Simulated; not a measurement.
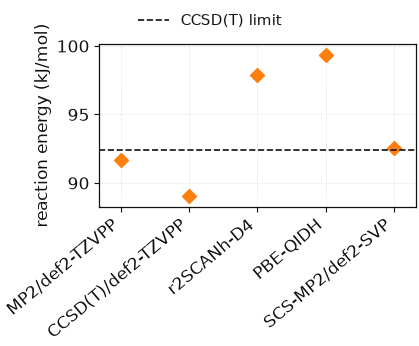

Electronic reaction energy of SiH₄Te ([SiH3][TeH]) + CH₅N (CN) → CH₅NTe (NC[TeH]) + SiH₄ ([SiH4]) (SMILES in brackets) at several levels (functionals in def2-TZVPP unless a basis is named), isolated molecules at PBE0-D4 triple-zeta geometries, minima by their frequencies, no zero-point or thermal terms. The line is frozen-core CCSD(T) at the basis limit (MP2 extrapolated from triple and quadruple zeta, plus CCSD(T) less MP2 in a smaller set). PBE-QIDH holds a correlation term that converges slowly with the basis, so part of the distance to the limit is basis error. No dispersion term is added to PBE-QIDH. The distance of MP2/def2-TZVPP, CCSD(T)/def2-TZVPP and SCS-MP2/def2-SVP to the limit includes basis error. Core potentials past Kr.

Q: Which level comes closest to the line (CCSD(T) limit), and which misses most?

A: Closest SCS-MP2/def2-SVP (92.6 kJ/mol), against 92.4 kJ/mol; farthest PBE-QIDH (99.3 kJ/mol).

Q: What do zero-point energy and temperature add?

A: Zero-point change −8.9 kJ/mol; at 298.15 K and 1 bar the CCSD(T) limit plus thermal terms gives an enthalpy of reaction of 83.9 and a free energy of 90.8 kJ/mol (harmonic PBE0-D4 modes, ideal gas).

Caveats: outer-core shells are correlated without core-valence functions, which makes the correlated values less sure; spin-orbit coupling is left out, and with Te it can shift these values.
